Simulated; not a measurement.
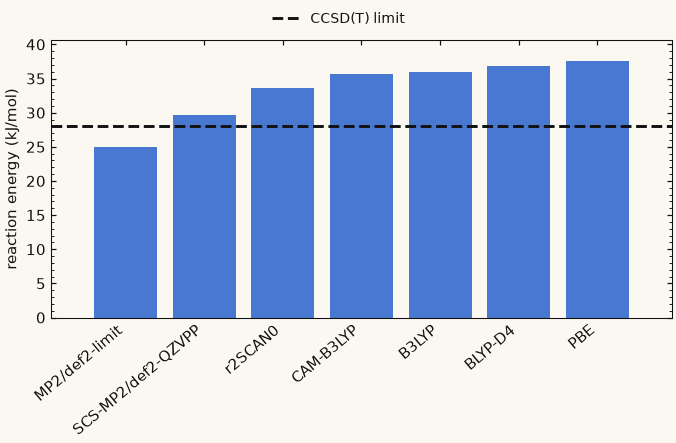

Electronic reaction energy of NbF₅ ([F][Nb]([F])([F])([F])[F]) + H₂O (O) → NbHOF₄ ([OH][Nb]([F])([F])([F])[F]) + HF (F) (SMILES in brackets) at several levels (functionals in def2-TZVPP unless a basis is named), isolated molecules at PBE0-D4 triple-zeta geometries, minima by their frequencies, no zero-point or thermal terms. The line is frozen-core CCSD(T) at the basis limit (MP2 extrapolated from triple and quadruple zeta, plus CCSD(T) less MP2 in a smaller set). No dispersion term is added to r2SCAN0, CAM-B3LYP, B3LYP and PBE. The distance of SCS-MP2/def2-QZVPP to the limit includes basis error. Core potentials past Kr.

Q: What range do the values span, the line included?

A: From 25.0 kJ/mol (MP2/def2-limit) to 37.6 kJ/mol (PBE).

Q: Give the values.

A:
```csv
level,kJ/mol,less CCSD(T) limit
MP2/def2-limit,25.0,−3.0
SCS-MP2/def2-QZVPP,29.7,1.6
r2SCAN0,33.6,5.5
CAM-B3LYP,35.7,7.6
B3LYP,35.9,7.9
BLYP-D4,36.9,8.8
PBE,37.6,9.5
CCSD(T) limit,28.1,0.0
```

Caveats: outer-core shells are correlated without core-valence functions, which makes the correlated values less sure.
